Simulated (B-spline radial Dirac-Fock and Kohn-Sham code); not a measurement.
The californium atom in the configuration [Rn] 5f10 6d1 7s1, which is not the ground configuration. The calculation used the impulse approximation on the Dirac–Fock momentum density (average of configuration) (a B-spline radial atomic code).

Predict the main features of the following plot. The total Compton profile J(pz).

J(0) = 12.7 a.u.⁻¹; the profile falls to half at pz ≈ 1.7 a.u. and is 5.86 at 2 a.u. and 3.26 at 4 a.u. Its area over all pz is the number of electrons, 98.

Here it is:

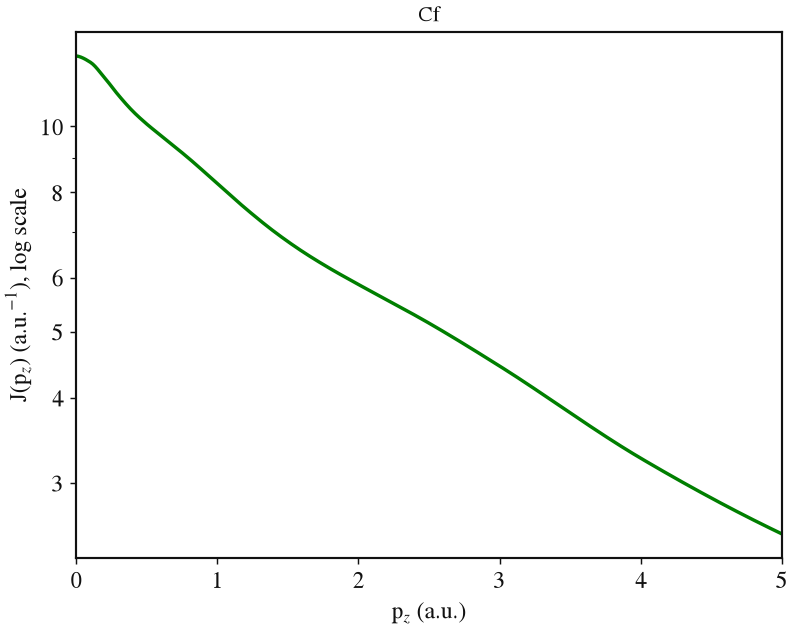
